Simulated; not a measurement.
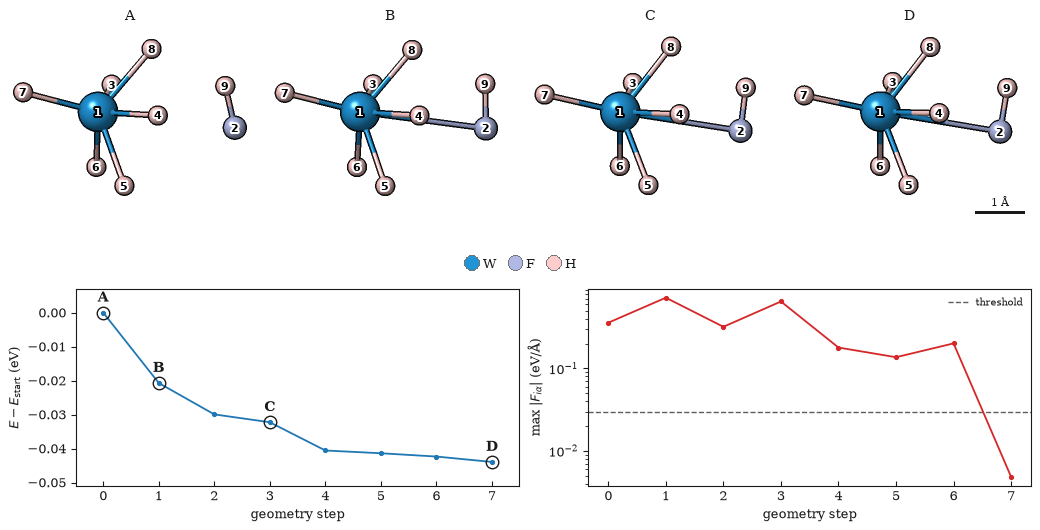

Frames of a relaxation of WH7F, marked on the history of the run. The picture is a ball-and-stick view, seen at a tilt.

The run was meant to prepare an end point of a later path (reaction) calculation, from a guessed geometry; whether the relaxed structure still is that end point isn't judged here.

Computed with RKS PBE0-D4/def2-SVP. Settings: no spin polarisation; force threshold 0.03 eV/Å; at most 50 steps.

What happens along the run?

Answer. Over 7 geometry steps the energy falls by 0.044 eV. Largest force component: 0.36 eV/Å at the start, 0.0048 eV/Å at the end. The atom that moves furthest after the best rigid fit is F2 (0.33 Å). By element the largest moves are F 0.33 Å, H 0.09 Å, W 0.05 Å. Some distances before and after: W1–F2 3.044 → 2.692 Å, W1–H8 1.708 → 1.686 Å, W1–H7 1.723 → 1.730 Å, F2–H9 0.923 → 0.928 Å. Cost: 23 s on 1 thread of Arm Neoverse V2, with other jobs on the host, peak memory 0.15 GiB. From step 0 to 1: F2 moves most (0.20 Å), energy −0.021 eV. From step 1 to 3: F2 moves most (0.13 Å), energy −0.012 eV. From step 3 to 7: H9 moves most (0.03 Å), energy −0.012 eV.

```tsv
step	E − E(0), eV	largest force component, eV/Å
0	0.0000	0.3587
1	-0.0207	0.7211
2	-0.0300	0.3199
3	-0.0323	0.6489
4	-0.0406	0.1792
5	-0.0414	0.1368
6	-0.0424	0.2013
7	-0.0439	0.0048
```
